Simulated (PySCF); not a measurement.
# C7H10S: a tour of settings, part 2 of 2

PySCF 2.14.0. Atoms count from 0.

## Step 5: Shielding tensors: wB97X-D/pcSseg-1

Job settings and geometry (Å):

```
{"job": {"kind": "nmr", "xc": "wB97X-D", "basis": "pcSseg-1", "pop": true, "scf": {"damp": 0.3}}, "charge": 0, "multiplicity": 1}
C      3.416239     0.147662    -0.022319
C      2.170787    -0.326619    -0.113694
C      1.032651     0.524589     0.065504
C     -0.301316     0.249427     0.038531
C     -1.239186     1.405228     0.276716
C     -0.920067    -1.032665    -0.187865
C     -2.414752    -1.112870    -0.146677
S     -0.119124    -2.439371    -0.494234
H      4.274189    -0.487416    -0.156110
H      3.615888     1.186036     0.191825
H      2.007221    -1.369869    -0.327559
H      1.297496     1.559740     0.259732
H     -0.683616     2.328688     0.416378
H     -1.912785     1.539772    -0.568032
H     -1.845782     1.235622     1.165214
H     -2.859999    -0.473062    -0.908794
H     -2.731708    -2.137750    -0.323060
H     -2.794895    -0.790824     0.822788
```

Level: GIAO wB97X-D/pcSseg-1 NMR shielding, non-relativistic, gas phase.

The program printed:

```text
damping 0.30 in the first 6 cycles
final grid: 143928 points
cycle   1  E = -670.6721208567  dE =  1.316e+00  |g| = 4.468e-01  |ddm| = 3.991e+00
cycle   2  E = -670.7206594598  dE = -4.854e-02  |g| = 3.080e-01  |ddm| = 1.002e+00
cycle   3  E = -670.7340808677  dE = -1.342e-02  |g| = 1.963e-01  |ddm| = 6.807e-01
cycle   4  E = -670.7398668066  dE = -5.786e-03  |g| = 1.393e-01  |ddm| = 3.919e-01
cycle   5  E = -670.7424836443  dE = -2.617e-03  |g| = 9.460e-02  |ddm| = 3.010e-01
cycle   6  E = -670.7401497151  dE =  2.334e-03  |g| = 1.365e-01  |ddm| = 2.633e-01
cycle   7  E = -670.7354628486  dE =  4.687e-03  |g| = 1.914e-01  |ddm| = 3.900e-01
cycle   8  E = -670.7448577342  dE = -9.395e-03  |g| = 2.588e-03  |ddm| = 2.232e-01
cycle   9  E = -670.7448598174  dE = -2.083e-06  |g| = 1.641e-03  |ddm| = 4.383e-03
cycle  10  E = -670.7448606731  dE = -8.557e-07  |g| = 3.086e-04  |ddm| = 3.328e-03
cycle  11  E = -670.7448607786  dE = -1.055e-07  |g| = 1.566e-04  |ddm| = 1.608e-03
cycle  12  E = -670.7448607927  dE = -1.410e-08  |g| = 6.493e-05  |ddm| = 5.212e-04
cycle  13  E = -670.7448607944  dE = -1.741e-09  |g| = 1.446e-05  |ddm| = 1.581e-04
cycle  14  E = -670.7448607946  dE = -1.410e-10  |g| = 6.668e-06  |ddm| = 5.230e-05
converged SCF energy = -670.7448607946

GIAO shielding tensors (ppm)
atom      isotropic    diamagn.    paramagn.     s11        s22        s33       span
  0 C       40.495     253.573    -213.077    -87.313     51.776    157.023    244.336
  1 C       39.724     254.112    -214.387    -78.067     25.803    171.436    249.504
  2 C       31.248     255.212    -223.964    -61.178     37.976    116.944    178.122
  3 C       50.160     260.752    -210.591    -44.777     39.557    155.702    200.479
  4 C      158.757     247.110     -88.353    136.993    158.687    180.591     43.598
  5 C      -78.176     257.393    -335.569   -247.784   -130.170    143.426    391.211
  6 C      139.682     247.700    -108.018    115.558    125.292    178.195     62.637
  7 S     -576.967    1059.183   -1636.150  -1987.186   -326.492    582.777   2569.963
  8 H       25.594      28.484      -2.889     22.634     24.964     29.185      6.551
  9 H       25.598      30.968      -5.370     21.170     25.831     29.793      8.623
 10 H       22.094      32.072      -9.978     15.387     20.675     30.221     14.834
 11 H       25.125      35.229     -10.104     21.649     22.549     31.178      9.529
 12 H       29.988      31.112      -1.124     25.719     29.613     34.633      8.914
 13 H       29.348      30.537      -1.189     25.563     28.438     34.042      8.479
 14 H       29.317      30.500      -1.183     25.627     28.306     34.019      8.392
 15 H       28.907      29.365      -0.458     24.943     29.562     32.214      7.271
 16 H       28.402      29.199      -0.796     24.304     29.264     31.639      7.334
 17 H       28.929      29.440      -0.511     24.951     29.602     32.235      7.284
```

Wall time 69 s (1 thread of Arm Neoverse N1, shared host); peak memory 1.1 GiB.

This run: δ C5 265.2, C2 155.8, C1 147.3, C0 146.6, H10 9.74, H11 6.71 ppm.

## Step 6: TDDFT and polarisability: BHandHLYP/STO-3G

Settings changed since step 5:

```diff
@@ -1,2 +1,2 @@
-{"job": {"kind": "nmr", "xc": "wB97X-D", "basis": "pcSseg-1", "pop": true, "scf": {"damp": 0.3}}, "charge": 0, "multiplicity": 1}
+{"job": {"kind": "uv", "xc": "BHandHLYP", "basis": "STO-3G", "nstates": 6, "ntriplets": 5, "tda": true, "scf": {"aux": "def2-universal-jkfit"}}, "charge": 0, "multiplicity": 1}
 C      3.416239     0.147662    -0.022319
```

Method: TDA BHandHLYP/STO-3G, vertical, gas phase, core orbitals frozen in the response.

The program printed:

```text
final grid: 143928 points
cycle   1  E = -662.9008217804  dE =  1.265e+00  |g| = 4.333e-01  |ddm| = 5.511e+00
cycle   2  E = -662.8412677597  dE =  5.955e-02  |g| = 6.526e-01  |ddm| = 1.918e+00
cycle   3  E = -663.0029739455  dE = -1.617e-01  |g| = 4.235e-02  |ddm| = 1.041e+00
cycle   4  E = -663.0034784703  dE = -5.045e-04  |g| = 3.219e-02  |ddm| = 1.230e-01
cycle   5  E = -663.0038447876  dE = -3.663e-04  |g| = 8.705e-03  |ddm| = 5.754e-02
cycle   6  E = -663.0038717945  dE = -2.701e-05  |g| = 1.533e-03  |ddm| = 1.397e-02
cycle   7  E = -663.0038731950  dE = -1.400e-06  |g| = 5.252e-04  |ddm| = 3.652e-03
cycle   8  E = -663.0038733711  dE = -1.761e-07  |g| = 1.143e-04  |ddm| = 1.554e-03
cycle   9  E = -663.0038733765  dE = -5.387e-09  |g| = 2.664e-05  |ddm| = 2.172e-04
cycle  10  E = -663.0038733769  dE = -3.920e-10  |g| = 5.469e-06  |ddm| = 6.855e-05
converged SCF energy = -663.0038733769

Static polarisability (au): isotropic 57.457, principal 18.753 60.262 93.357

Singlet excitations
state   eV       nm        f      main configurations
  1   1.7714    699.9   0.00001   H->L 0.94
  2   5.5496    223.4   0.77766   H-1->L 0.94
  3   5.9561    208.2   0.00047   H->L+1 0.92
  4   6.4122    193.4   0.01161   H-3->L 0.93
  5   6.5036    190.6   0.03538   H-2->L 0.64, H-1->L+1 0.31
  6   8.2054    151.1   0.00117   H-5->L 0.85

Triplet excitations (Tamm-Dancoff, eV): 1.1302 1.6147 3.4938 5.2534 5.6068
```

Run time: 10 s. Hardware: 1 thread of Arm Neoverse N1, shared host; peak memory 0.62 GiB.

Key values: HOMO -4.02 eV, LUMO 1.42 eV; lowest singlet 1.77 eV.

## Step 7: Run by run: electronic excitations

Excitations and ground-state properties, with basis size and wall time:

| run | lowest singlet (eV) | brightest (eV) | f | gap (eV) | α (Å³) | μ (D) | functions | time |
| --- | --- | --- | --- | --- | --- | --- | --- | --- |
| mPW1PW91/def2-SVPD | 1.79 | 3.60 | 0.313 | 3.27 | 17.77 | 3.12 | 247 | 82 s |
| BHandHLYP/STO-3G | 1.77 | 5.55 | 0.778 | 5.44 | 8.51 | 1.29 | 54 | 10 s |

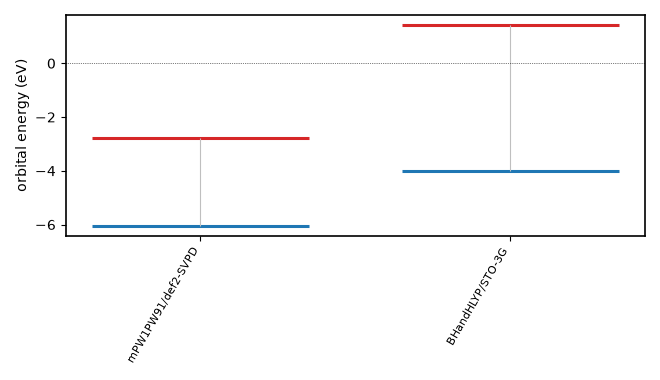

HOMO (blue) and LUMO (red) run by run.

## Step 8: Side by side: NMR shifts

Shifts (ppm) of some atoms, chosen among heavy atoms and hydrogens apart, with basis size and wall time:

| run | C5 | C2 | C1 | C0 | C3 | H11 | H9 | functions | time |
| --- | --- | --- | --- | --- | --- | --- | --- | --- | --- |
| PBE0/pcSseg-1 | 257.3 | 154.4 | 148.1 | 147.3 | 136.6 | 6.65 | 6.30 | 193 | 74 s |
| wB97X-D/pcSseg-1 | 265.2 | 155.8 | 147.3 | 146.6 | 136.9 | 6.71 | 6.23 | 193 | 69 s |

## Step 9: Outcome

The summary covers parts 1 to 2.

| quantity | value |
| --- | --- |
| lowest singlet (mPW1PW91/def2-SVPD) | 1.79 eV (692 nm), f = 0.000 |
| brightest single state of those computed | state 2, 3.60 eV, f = 0.313 |
| potential on the surface of density 0.002 e/bohr³, 1st and 99th percentile | -1.24 V and 1.04 V |
| ¹³C shifts against TMS (PBE0/pcSseg-1) | 257.3, 154.4, 148.1, 147.3, 136.6, 47.5, 28.6 ppm |
| ¹H shifts against TMS (PBE0/pcSseg-1, means over atoms taken as alike) | 9.73, 6.65, 6.30, 6.29, 3.12, 2.31 ppm |
| ³³S shifts against CS2 (PBE0/pcSseg-1) | 1081 ppm |
| range of the lowest singlet | 1.77 to 1.79 eV |
| range of the shift of C5 | 257.3 to 265.2 ppm |
| property runs in this session | 5, of which 0 failed and 2 gave unsound results |

What this shows: Single values in the summary come from the first sound run of each kind (mPW1PW91/def2-SVPD; PBE0/pcSseg-1), which need not be the best level. The first singlet state (HOMO→LUMO 0.99) lies at 1.79 eV and is dark; of the 6 states computed, the strongest absorption comes from state 2 at 3.60 eV. At mPW1PW91/def2-SVPD, counted by nearest atom on the grid, the HOMO lies on S7 75 %; H10 7 %, the LUMO on S7 25 %; C5 22 %. The most deshielded carbon is C5 (thiocarbonyl carbon), at 257.3 ppm: the small n→π* gap of C=S deshields it strongly. At PBE0/pcSseg-1: The largest span, 2619 ppm, is at S7, where the paramagnetic term is -1636 ppm. The lowest singlet runs from 1.77 eV (BHandHLYP/STO-3G) to 1.79 eV (mPW1PW91/def2-SVPD), while the orbital gap spans 3.27 to 5.44 eV. A minimal basis can't describe excited states, so its value is no measure of the functional. Some runs use the Tamm-Dancoff approximation and others full TDDFT, which shifts states apart from functional and basis. The lowest state need not be the same one in every run. The runs solved for a few states only, so the brightest column depends on that window. Among the atoms with a shift in every run: In ppm, C5 moves most: its shift spreads over 8.0 ppm, from 257.3 (PBE0/pcSseg-1) to 265.2 (wB97X-D/pcSseg-1).
